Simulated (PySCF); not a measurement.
## Core-level calculation of C$_{3}$H$_{3}$BN$_{2}$

The run: core-level calculation of C$_{3}$H$_{3}$BN$_{2}$, SMILES CB(C#N)C#N. Method and program: delta-SCF UKS SCAN, pcX-2 on the ionised atom, pcseg-1 elsewhere, spin-free X2C (PySCF 2.14.0).

Figures and captions count atoms from 1; the log counts them from 0 in places.

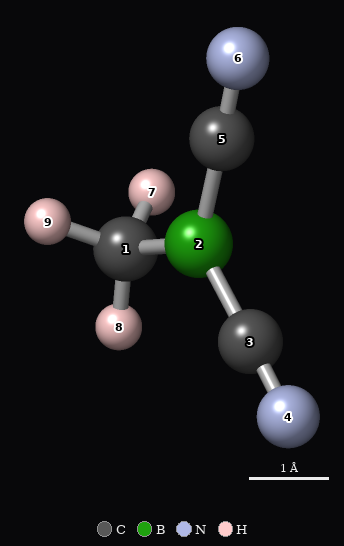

**Figure 1.** The input geometry (ball-and-stick view, seen at a tilt; atoms are numbered from 1 in the order of the input). Bond lengths as drawn: B–C 1.54 to 1.55 Å, C–H 1.10 to 1.11 Å and C–N 1.16 Å.

### Results in brief

| quantity | value |
| --- | --- |
| outcome | converged |
| hardware | 1 CPU thread, shared host |
| wall time | 19 s |
| peak memory | 0.43 GiB |

### Input
```
{"job": {"kind": "xps"}, "charge": 0, "multiplicity": 1}
C     -1.114633    -0.461487     0.137037
B      0.321095     0.094077    -0.053209
C      1.562623    -0.816418    -0.094058
N      2.478815    -1.528572    -0.121497
C      0.564805     1.610127    -0.196588
N      0.718994     2.755509    -0.302247
H     -1.778501    -0.065821    -0.650744
H     -1.177177    -1.555688     0.166903
H     -1.518322    -0.049095     1.080694
```

The first line tells a small driver script what to run in PySCF; the rest is the geometry in Å.

Launched with:
```bash
OMP_NUM_THREADS=1 python <driver script> task.json out
```

### The program's output
```
ground state, core basis on atom 0 (C), 130 functions
  cycle   1  E = -250.34619531  |g| = 5.03e-01
  cycle   2  E = -250.07403468  |g| = 1.16e+00
  cycle   3  E = -250.38078406  |g| = 3.50e-01
  cycle   4  E = -250.41024140  |g| = 4.37e-02
  cycle   5  E = -250.41067262  |g| = 1.47e-02
  cycle   6  E = -250.41073060  |g| = 5.26e-03
  cycle   7  E = -250.41072998  |g| = 6.02e-03
  cycle   8  E = -250.41073799  |g| = 8.55e-04
  cycle   9  E = -250.41073674  |g| = 1.02e-04
  E(ground) = -250.42067115 Eh
hole in C 1s of atom 0
  cycle   1  E = -239.14001490  |g| = 1.50e+00
[... 60 cycles left out ...]
  cycle   5  E = -235.37663631  |g| = 5.54e-01
  cycle   6  E = -235.49911882  |g| = 7.91e-02
  cycle   7  E = -235.50262668  |g| = 2.24e-02
  cycle   8  E = -235.50291704  |g| = 1.72e-02
  cycle   9  E = -235.50308304  |g| = 1.19e-02
  cycle  10  E = -235.50321124  |g| = 6.93e-03
  cycle  11  E = -235.50324910  |g| = 3.10e-03
  cycle  12  E = -235.50325896  |g| = 1.11e-03
  cycle  13  E = -235.50325956  |g| = 5.72e-04
  cycle  14  E = -235.50326021  |g| = 1.63e-04
  E(ion) = -235.51149673 Eh   <S^2> = 0.8292   hole on atom = 1.000   binding energy = 406.089 eV
```

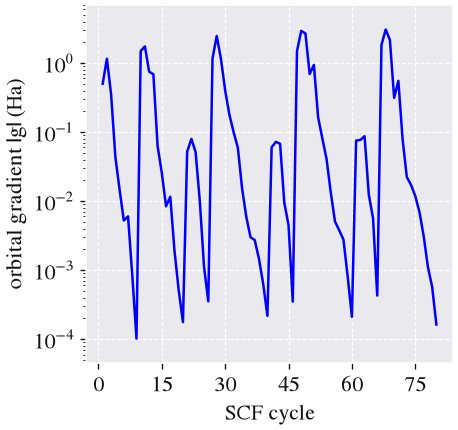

**Figure 2.** Convergence of the self-consistent field: orbital gradient |g| against the SCF cycle. All cycles printed in the log are drawn one after another.

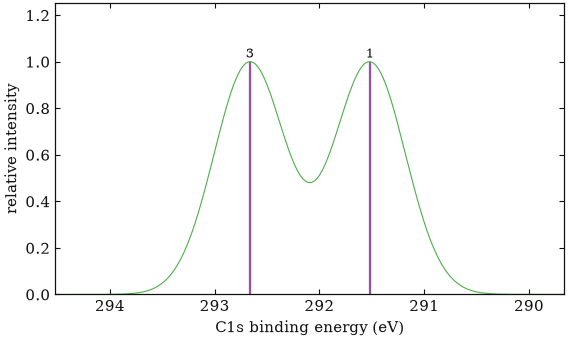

**Figure 3.** C1s binding energies by ΔSCF of the atoms computed, labelled by atom number, with a Gaussian envelope of 0.8 eV full width. They run from 291.52 eV (atom 1) to 292.67 eV (atom 3).

Hardware: one thread of Arm Neoverse V1. The machine was shared with other jobs.
